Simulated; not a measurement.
Single-point calculation, with input and output: Fe

- system: Fe (P6/mmm, 1 atom in the cell)
- method: DFT, PBE, plane waves, norm-conserving potentials, spin-orbit coupling

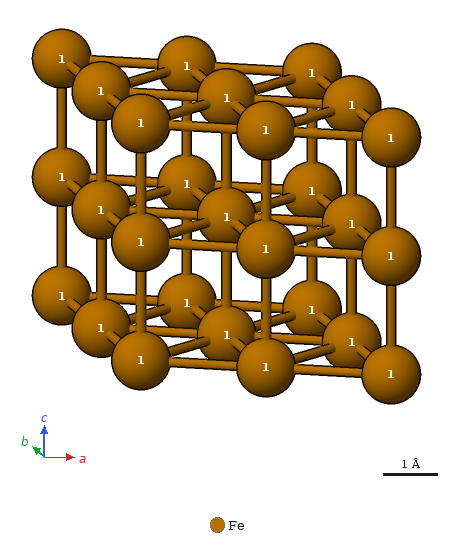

Fig. 1: The structure as given in the input (ball-and-stick view of the cell of the calculation, repeated 2 × 2 × 2, seen slightly off an axis; atoms are numbered from 1 in the order of the input). Near neighbours in the crystal (not all of them lie inside the picture): Fe has 8 Fe at 2.30 to 2.39 Å.

**Input file**
```yaml
crystal:
  lattice:
    - [2.3927441694, 0.0, 0.0]
    - [-1.1963720847, 2.0721772354, 0.0]
    - [0.0, 0.0, 2.3009888452]
  atoms:
    - { symbol: Fe, position: [0.0, 0.0, 0.0], spin: 2.5 }
magnetization:
  spin_polarized: true
  spin_orbit: true
kpoints:
  mp_grid: { grid: [18, 18, 16] }
scf:
  occupations: { method: fermi_dirac, width: 0.08 }
  max_iter: 75
hamiltonian:
  xc: pbe
  pseudopotentials: { kind: nc }
output:
  forces: true
  stress: true
  eigenvalues: true
```

Run on 1 thread of Arm Neoverse V2, 24 GiB of memory available, shared host.

Launch command:
```bash
dft run input.yaml --threads 1 --pin off --max-ram 3072MiB --backend cpu --events-out ev --progress --plain --runs-dir out
```

**Log**
```
Error: 2 input errors — fix all and re-run
  1. inconsistent input (magnetization.spin_orbit, magnetization.noncollinear): true requires noncollinear: true — spin–orbit coupling acts on 2-spinor wavefunctions; set both flags
  2. inconsistent input (magnetization.spin_orbit, hamiltonian.pseudopotentials.kind): true requires a fully-relativistic hamiltonian.pseudopotentials.kind (nc_fr or paw_fr), or kind: all_electron without datasets and paw, which then solves Dirac's equation on LAPW. paw_fr resolves this project's PAW files (source: dft) by j as it reads them
```

**What the run reported**

```json
{"quantity": "outcome", "value": "refused by the program"}
{"quantity": "space group (tolerance 0.01 Å)", "value": "P6/mmm (191)"}
```

**What went wrong**

A setting was made wrong on purpose: spin-orbit coupling on scalar files (`magnetization` and `hamiltonian.pseudopotentials`). The program refused the input: “2 input errors — fix all and re-run 1. inconsistent input (magnetization.spin_orbit, magnetization.noncollinear): true requires noncollinear: true — spin–orbit coupling acts on 2-spinor wavefunctions; set both flags 2 …”

The run behind this lasted 0.02 s of wall time on one thread of Arm Neoverse V2. The machine was shared, and the program was a development build.
